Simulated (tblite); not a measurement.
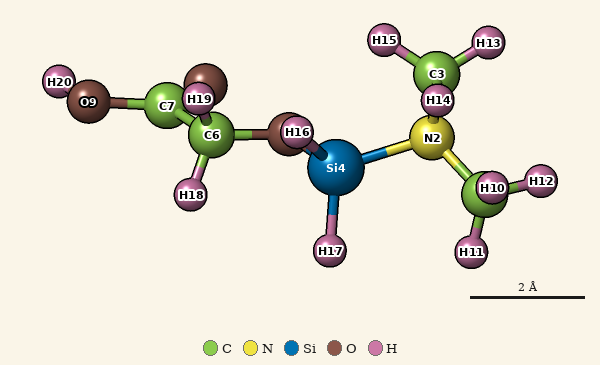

Fig. 1: The input geometry (ball-and-stick view, seen at a tilt; atoms are numbered from 1 in the order of the input).

## Run report: C4H11NO3Si, geometry relaxation (part 1 of 4)

- system: C4H11NO3Si, SMILES CN(C)[SiH2]OCC(=O)O
- method: GFN2-xTB geometry optimisation, gas phase (tblite 0.8.0)

It belongs to a series of runs on one base structure; here: H on Si replaced by NMe2.

Input:
```
{"job": {"kind": "relax", "xc": "GFN2-xTB", "basis": "xTB"}, "charge": 0, "multiplicity": 1}
C      2.888700    -1.082700    -0.445400
N      1.772200    -0.221100    -0.804700
C      2.245500     1.140800    -0.647900
Si     0.337500    -0.411000     0.224000
O     -1.130400    -0.313700    -0.676500
C     -2.166200     0.025100     0.187500
C     -3.474500     0.140400    -0.541300
O     -3.442900    -0.079800    -1.787500
O     -4.648600     0.461200     0.123300
H      3.567500    -0.540100     0.267000
H      2.592900    -2.079700    -0.112700
H      3.480200    -1.241100    -1.383900
H      2.928700     1.433300    -1.430300
H      2.819400     1.151000     0.312900
H      1.345800     1.794400    -0.562000
H      0.314900     0.756000     1.165200
H      0.368300    -1.681800     0.965000
H     -2.311400    -0.773600     0.978800
H     -1.956000     0.994500     0.661600
H     -5.536900     0.538600    -0.380000
```

The first line tells a small driver script what to run in tblite; the rest is the geometry in Å.

Command:
```bash
OMP_NUM_THREADS=1 python <driver script> task.json out
```

What the program printed:
```
step      E/eV     max force
  0    -844.70925    5.215
  1    -845.03561    6.284
  2    -845.32543    0.948
  3    -845.44294    1.131
  4    -845.61308    0.947
  5    -845.66450    0.553
  6    -845.73506    0.537
  7    -845.77517    0.640
  8    -845.80615    0.409
  9    -845.83189    0.419
 10    -845.86263    0.416
 11    -845.89399    0.622
 12    -845.92634    0.545
 13    -845.95623    0.371
 14    -845.98097    0.403
 15    -846.00165    0.378
 16    -846.01602    0.265
 17    -846.02423    0.237
 18    -846.03060    0.195
 19    -846.03709    0.235
 20    -846.04367    0.206
 21    -846.04928    0.153
 22    -846.05404    0.180
 23    -846.05953    0.181
 24    -846.06741    0.244
 25    -846.07587    0.227
 26    -846.08288    0.192
 27    -846.09005    0.210
 28    -846.09853    0.322
 29    -846.10838    0.346
 30    -846.11872    0.264
 31    -846.12802    0.224
 32    -846.13535    0.187
 33    -846.14211    0.250
 34    -846.14978    0.238
 35    -846.15691    0.171
 36    -846.16275    0.188
 37    -846.16732    0.267
 38    -846.17178    0.229
 39    -846.17686    0.211
 40    -846.18116    0.133
 41    -846.18618    0.150
 42    -846.19020    0.182
 43    -846.19391    0.151
 44    -846.19710    0.109
 45    -846.19929    0.139
 46    -846.20020    0.237
 47    -846.20202    0.106
 48    -846.20318    0.089
 49    -846.20453    0.088
 50    -846.20544    0.067
 51    -846.20689    0.088
 52    -846.20852    0.101
 53    -846.21054    0.130
 54    -846.21270    0.091
 55    -846.21511    0.115
 56    -846.21748    0.145
 57    -846.22008    0.128
 58    -846.22260    0.147
 59    -846.22484    0.108
 60    -846.22810    0.141
 61    -846.23176    0.174
 62    -846.23573    0.194
 63    -846.23926    0.182
 64    -846.23852    0.217
 65    -846.24367    0.144
 66    -846.24531    0.103
 67    -846.24844    0.100
 68    -846.24994    0.122
 69    -846.25257    0.170
 70    -846.25573    0.189
 71    -846.25935    0.165
 72    -846.26232    0.145
 73    -846.26519    0.166
 74    -846.26814    0.156
 75    -846.27082    0.142
 76    -846.26889    0.235
 77    -846.27419    0.120
 78    -846.27563    0.095
 79    -846.28082    0.119
 80    -846.28262    0.137
 81    -846.28489    0.111
 82    -846.28608    0.106
 83    -846.28725    0.087
 84    -846.28840    0.092
 85    -846.29068    0.149
 86    -846.29218    0.135
 87    -846.29524    0.108
 88    -846.29747    0.119
 89    -846.30019    0.125
 90    -846.29939    0.240
 91    -846.30479    0.192
 92    -846.30803    0.154
 93    -846.31127    0.160
 94    -846.31471    0.183
 95    -846.31775    0.132
 96    -846.32072    0.101
 97    -846.32319    0.112
 98    -846.32442    0.108
 99    -846.32575    0.130
100    -846.32751    0.160
101    -846.32899    0.092
102    -846.33035    0.067
103    -846.33168    0.091
104    -846.33307    0.120
105    -846.33468    0.098
106    -846.33604    0.084
107    -846.33691    0.065
108    -846.33758    0.057
109    -846.33834    0.057
110    -846.33912    0.053
111    -846.33979    0.048
112    -846.34046    0.060
113    -846.34128    0.070
114    -846.34222    0.077
115    -846.34302    0.101
116    -846.34360    0.076
117    -846.34412    0.099
118    -846.34466    0.075
119    -846.34522    0.046
120    -846.34558    0.036
121    -846.34578    0.035
122    -846.34602    0.038
123    -846.34641    0.052
124    -846.34696    0.056
125    -846.34759    0.053
126    -846.34822    0.074
127    -846.34883    0.083
128    -846.34950    0.069
129    -846.35026    0.068
130    -846.35102    0.050
131    -846.35154    0.067
132    -846.35189    0.039
133    -846.35219    0.085
134    -846.35247    0.040
135    -846.35269    0.028
136    -846.35279    0.025
137    -846.35289    0.020
138    -846.35298    0.021
139    -846.35307    0.022
140    -846.35316    0.024
141    -846.35328    0.022
142    -846.35340    0.021
143    -846.35348    0.017
144    -846.35354    0.015
145    -846.35359    0.015
146    -846.35365    0.015
147    -846.35373    0.019
148    -846.35380    0.018
149    -846.35387    0.017
150    -846.35396    0.024
151    -846.35409    0.024
152    -846.35423    0.028
153    -846.35439    0.027
154    -846.35455    0.024
155    -846.35471    0.026
156    -846.35486    0.023
157    -846.35501    0.024
158    -846.35520    0.027
159    -846.35543    0.037
160    -846.35568    0.040
161    -846.35594    0.034
162    -846.35619    0.031
163    -846.35646    0.036
164    -846.35676    0.038
165    -846.35706    0.033
166    -846.35737    0.043
167    -846.35767    0.044
168    -846.35791    0.029
169    -846.35805    0.017
170    -846.35812    0.018
171    -846.35817    0.019
172    -846.35822    0.020
173    -846.35828    0.020
174    -846.35836    0.021
175    -846.35844    0.021
176    -846.35854    0.027
177    -846.35869    0.034
178    -846.35883    0.030
179    -846.35894    0.020
180    -846.35900    0.016
181    -846.35904    0.016
182    -846.35909    0.017
183    -846.35916    0.016
184    -846.35923    0.020
185    -846.35933    0.024
186    -846.35948    0.037
187    -846.35970    0.047
188    -846.35999    0.046
189    -846.36026    0.053
190    -846.36044    0.031
191    -846.36056    0.042
192    -846.36064    0.019
193    -846.36071    0.016
194    -846.36077    0.014
195    -846.36079    0.008
```

Trajectory as extended XYZ (Å, eV, eV/Å), 40 of the 196 frames kept, from step=0 to step=195:
```
20
Properties=species:S:1:pos:R:3:forces:R:3 step=0 energy=-844.70925
C     2.8887   -1.0827   -0.4454    0.7550  -0.0700  -1.2940
N     1.7722   -0.2211   -0.8047   -0.7110  -0.3270   1.5550
C     2.2455    1.1408   -0.6479   -0.5810   0.3180   0.7700
Si    0.3375   -0.4110    0.2240   -0.6210   0.0590  -1.2420
O    -1.1304   -0.3137   -0.6765    1.5030   0.0940   1.5460
C    -2.1662    0.0251    0.1875   -0.7260  -0.3720   1.0010
C    -3.4745    0.1404   -0.5413   -1.3180  -0.6500  -5.0040
O    -3.4429   -0.0798   -1.7875   -0.9360   0.8970   4.1420
O    -4.6486    0.4612    0.1233    0.6670  -0.2110  -0.6730
H     3.5675   -0.5401    0.2670   -0.5540  -0.9290  -0.2200
H     2.5929   -2.0797   -0.1127   -0.0060   0.4060   0.1930
H     3.4802   -1.2411   -1.3839   -0.1770   0.1050   0.6080
H     2.9287    1.4333   -1.4303   -0.0670   0.0990  -0.3990
H     2.8194    1.1510    0.3129   -0.3690   0.6950  -0.4420
H     1.3458    1.7944   -0.5620    1.0680  -0.0570  -0.3980
H     0.3149    0.7560    1.1652   -0.0980  -0.4970  -0.0870
H     0.3683   -1.6818    0.9650   -0.0740   0.1980  -0.1430
H    -2.3114   -0.7736    0.9788    0.2140   0.8020  -0.4630
H    -1.9560    0.9945    0.6616   -0.1490  -0.2110   0.2410
H    -5.5369    0.5386   -0.3800    2.1780  -0.3470   0.3080
20
Properties=species:S:1:pos:R:3:forces:R:3 step=5 energy=-845.66450
C     2.8859   -1.0927   -0.4935    0.1400  -0.0930   0.0420
N     1.7609   -0.2194   -0.6939   -0.0250   0.1140  -0.2480
C     2.2385    1.1410   -0.6329   -0.0140   0.3220   0.0860
Si    0.3202   -0.4217    0.2132    0.0450   0.0520   0.2980
O    -1.0990   -0.2901   -0.5636    0.0810  -0.0410  -0.5450
C    -2.2153    0.0297    0.2010    0.2840  -0.0990  -0.0280
C    -3.4863    0.1210   -0.6284    0.2080  -0.0220  -0.3030
O    -3.5533   -0.0606   -1.8109   -0.0950   0.0370   0.2500
O    -4.5451    0.4450    0.1293    0.1030  -0.0230   0.1100
H     3.5336   -0.6381    0.2557    0.3010  -0.0540   0.2080
H     2.5898   -2.0509   -0.1019   -0.2130  -0.3640  -0.1250
H     3.4880   -1.2317   -1.3965   -0.2390   0.0650  -0.0790
H     2.8915    1.4172   -1.4545    0.0760  -0.2230  -0.2620
H     2.7988    1.2478    0.3006    0.1540   0.3530   0.0630
H     1.4083    1.8328   -0.6051   -0.1320   0.1740  -0.1620
H     0.3008    0.6931    1.1633   -0.0500   0.0980   0.3970
H     0.3599   -1.6640    0.9461   -0.0130  -0.4280   0.1460
H    -2.3171   -0.7314    0.9794   -0.3680   0.0050   0.0870
H    -2.0015    0.9786    0.6992   -0.4240   0.1670   0.1240
H    -5.3638    0.5052   -0.3936    0.1790  -0.0400  -0.0620
20
Properties=species:S:1:pos:R:3:forces:R:3 step=10 energy=-845.86263
C     2.8808   -1.1033   -0.4762   -0.0830   0.0680  -0.0980
N     1.7674   -0.1869   -0.6472    0.0070   0.0360   0.3840
C     2.2454    1.1892   -0.6395   -0.0190  -0.1320  -0.0690
Si    0.3375   -0.4297    0.2824    0.0580   0.0760   0.3750
O    -1.0482   -0.2733   -0.5708   -0.1190   0.1430   0.3650
C    -2.1869    0.0224    0.1738   -0.1310   0.0320  -0.0070
C    -3.4471    0.1144   -0.6477    0.0020  -0.1020  -0.4030
O    -3.5939   -0.0567   -1.8235    0.2120  -0.0210   0.0510
O    -4.4758    0.4330    0.1481   -0.1310   0.0480   0.0970
H     3.5783   -0.7139    0.2790   -0.0660  -0.1290  -0.0330
H     2.5428   -2.0888   -0.1595   -0.0520   0.1430  -0.0710
H     3.4272   -1.2131   -1.4165   -0.0160   0.0660  -0.0130
H     2.8877    1.3568   -1.5046    0.0240   0.0280  -0.0010
H     2.8194    1.3813    0.2814   -0.0200   0.0740  -0.1980
H     1.4075    1.8857   -0.6703    0.0950  -0.1110  -0.1160
H     0.2784    0.6768    1.2765    0.0030  -0.2710   0.0840
H     0.3494   -1.7380    0.9570    0.0030   0.1550  -0.1080
H    -2.3928   -0.7140    0.9655    0.1970  -0.1390  -0.1620
H    -2.1116    0.9819    0.7091    0.2250  -0.0020  -0.1380
H    -5.2706    0.4870   -0.4042   -0.1890   0.0400   0.0610
20
Properties=species:S:1:pos:R:3:forces:R:3 step=15 energy=-846.00165
C     2.8536   -1.0978   -0.4703   -0.0160  -0.0650   0.0150
N     1.7769   -0.1391   -0.4715    0.0530  -0.0110  -0.1500
C     2.2553    1.2119   -0.6728    0.0160   0.0450   0.0270
Si    0.3576   -0.4161    0.4468   -0.0160   0.0160  -0.3250
O    -0.9821   -0.2105   -0.4737    0.0850   0.0120  -0.1640
C    -2.1886    0.0265    0.1571    0.0610   0.0250   0.0820
C    -3.4245    0.0998   -0.7038   -0.0080   0.0890   0.2440
O    -3.5570   -0.0722   -1.8743   -0.0420  -0.0380  -0.2190
O    -4.4433    0.4216    0.1252   -0.0080  -0.0500  -0.2820
H     3.6086   -0.8420    0.2861   -0.0280  -0.0440  -0.0630
H     2.4630   -2.0863   -0.2556   -0.0150  -0.0320   0.0900
H     3.3436   -1.1504   -1.4469   -0.0170   0.1860  -0.0060
H     2.8917    1.2840   -1.5598   -0.1070  -0.1590  -0.0030
H     2.8468    1.5507    0.1859    0.0670  -0.0060   0.0390
H     1.4206    1.8957   -0.7913   -0.0960  -0.0420  -0.0480
H     0.2567    0.5948    1.4927    0.0240   0.0680   0.3710
H     0.3439   -1.7859    0.9447    0.0600  -0.0210   0.0890
H    -2.4067   -0.7558    0.8955    0.0780   0.0580   0.1250
H    -2.1518    0.9924    0.6745    0.0080  -0.0270   0.2230
H    -5.2697    0.4896   -0.3756   -0.1000  -0.0040  -0.0460
20
Properties=species:S:1:pos:R:3:forces:R:3 step=20 energy=-846.04367
C     2.8420   -1.1008   -0.4715    0.0170   0.0430  -0.0130
N     1.7783   -0.1303   -0.4565   -0.0440   0.0080   0.0550
C     2.2553    1.2156   -0.6792   -0.0320  -0.0370  -0.0400
Si    0.3604   -0.3985    0.4577   -0.0600   0.0020   0.1900
O    -0.9672   -0.1797   -0.4748   -0.0660   0.1200   0.0620
C    -2.1820    0.0360    0.1611   -0.0110   0.0290   0.0490
C    -3.4198    0.1038   -0.7164    0.0670  -0.0110  -0.0940
O    -3.5318   -0.0796   -1.8920    0.0730   0.0210   0.1440
O    -4.4546    0.4181    0.0859   -0.0210   0.0230   0.0410
H     3.6106   -0.8772    0.2777   -0.0130   0.0500   0.0400
H     2.4448   -2.0890   -0.2636    0.0090   0.0010  -0.0640
H     3.3212   -1.0999   -1.4534    0.0110  -0.0560  -0.0270
H     2.8736    1.2360   -1.5784    0.0170   0.0260  -0.0370
H     2.8613    1.5817    0.1642   -0.0780  -0.0630  -0.0950
H     1.4082    1.8819   -0.8249    0.0320  -0.0050   0.0340
H     0.2625    0.5531    1.5972    0.0300  -0.1680  -0.1150
H     0.3585   -1.7775    0.9558    0.0100   0.0790  -0.0060
H    -2.3812   -0.7488    0.9021    0.0070  -0.0600  -0.0080
H    -2.1512    0.9804    0.7181   -0.0220   0.0520   0.0350
H    -5.2940    0.4854   -0.3962    0.0730  -0.0540  -0.1510
20
Properties=species:S:1:pos:R:3:forces:R:3 step=25 energy=-846.07587
C     2.8252   -1.0926   -0.4716   -0.0180  -0.0650  -0.0190
N     1.7686   -0.1181   -0.4025    0.0060  -0.0560  -0.1540
C     2.2388    1.2075   -0.7144   -0.0110   0.0330   0.0020
Si    0.3562   -0.3843    0.5144    0.1060  -0.0680  -0.1350
O    -0.9482   -0.0811   -0.4270    0.0490   0.0140   0.1370
C    -2.1775    0.0639    0.1953   -0.0420   0.0300   0.0710
C    -3.3879    0.1149   -0.7162   -0.0390   0.0270   0.1510
O    -3.4663   -0.0848   -1.8895    0.1220  -0.0140  -0.0970
O    -4.4595    0.4201    0.0438    0.0000  -0.0010  -0.0790
H     3.6058   -0.9105    0.2789   -0.0440   0.0310  -0.0300
H     2.4219   -2.0880   -0.3177   -0.0030  -0.0090   0.0530
H     3.2846   -1.0600   -1.4639    0.0400   0.0050   0.0310
H     2.8500    1.1789   -1.6200   -0.0800   0.0350  -0.0330
H     2.8535    1.6146    0.0935    0.1110   0.0190   0.0890
H     1.3990    1.8761   -0.8666   -0.0960   0.0170  -0.0660
H     0.2755    0.4457    1.7185   -0.0110   0.1940   0.1180
H     0.3737   -1.7654    0.9707   -0.0710  -0.2010  -0.0330
H    -2.3625   -0.7632    0.8956   -0.0040   0.0130  -0.0210
H    -2.1895    0.9873    0.7877   -0.0560   0.0140   0.0450
H    -5.2665    0.4495   -0.4962    0.0420  -0.0170  -0.0300
20
Properties=species:S:1:pos:R:3:forces:R:3 step=30 energy=-846.11872
C     2.8152   -1.0961   -0.4880   -0.0240   0.0640  -0.0120
N     1.7358   -0.1414   -0.4667   -0.0420   0.0450   0.0920
C     2.2080    1.1969   -0.7446   -0.0260  -0.0660  -0.0360
Si    0.3707   -0.3992    0.5309   -0.0360   0.0820   0.2190
O    -0.9448    0.0252   -0.3408    0.0250  -0.0450   0.0470
C    -2.1840    0.1083    0.2780    0.0830  -0.0370  -0.0190
C    -3.3535    0.1377   -0.6826    0.1100  -0.0130  -0.2400
O    -3.3345   -0.0835   -1.8591    0.0280   0.0260   0.1170
O    -4.4870    0.4290   -0.0215    0.0580  -0.0570  -0.1080
H     3.5690   -0.8727    0.2778   -0.0250  -0.0360   0.0140
H     2.4284   -2.0972   -0.3246    0.0430   0.0210   0.0110
H     3.3049   -1.0556   -1.4641    0.0200  -0.0630  -0.0100
H     2.7932    1.1774   -1.6683   -0.0250   0.0740   0.0020
H     2.8571    1.5748    0.0633   -0.1600  -0.0260  -0.1350
H     1.3581    1.8634   -0.8817    0.0890  -0.0270   0.0800
H     0.3071    0.4120    1.7758    0.1330  -0.0610  -0.1200
H     0.3574   -1.8036    0.9629   -0.0710   0.0720  -0.1560
H    -2.3404   -0.7725    0.9141   -0.0750   0.0890   0.1320
H    -2.2392    1.0092    0.9028   -0.0360  -0.0910   0.0630
H    -5.2266    0.3985   -0.6506   -0.0710   0.0480   0.0620
```

The GFN2-xTB geometry optimisation behind this (20 atoms in its input) needed 2.9 s (wall time) on one thread of Arm Neoverse N1, with a peak memory of 0.18 GiB. The host was shared with other jobs, which can slow a run.
